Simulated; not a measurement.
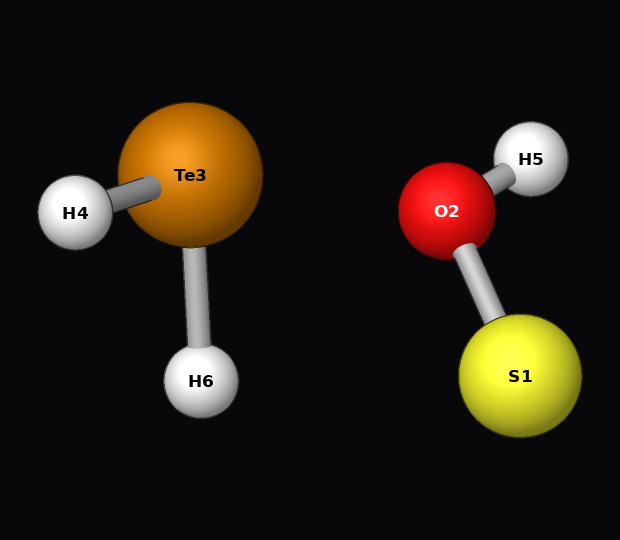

The questions are on Mulliken charges. State: charge +1, singlet. The computed structure is the end point of a PBE0-D4/def2-TZVP optimisation. No frequency run is at hand to confirm it as a minimum. Level of theory: RKS PBE0-D4/def2-TZVP, core potentials on Te.

### Which atom carries the highest charge (most positive or least negative)?

H5 (0.40 e).

### And the lowest?

O2 (−0.28 e).

Give the Mulliken charges atom by atom.

```json
{"atom": "S1", "value (e)": "0.34"}
{"atom": "O2", "value (e)": "−0.28"}
{"atom": "Te3", "value (e)": "0.23"}
{"atom": "H4", "value (e)": "0.16"}
{"atom": "H5", "value (e)": "0.40"}
{"atom": "H6", "value (e)": "0.15"}
```

Mulliken values depend strongly on the basis set and can even reverse the polarity of a bond.

Time and hardware: the PBE0-D4/def2-TZVP run behind this (6 atoms in its input) needed 51 s on 2 threads of Arm Neoverse V2. The host was shared, so the time is rough. The program was a development build.
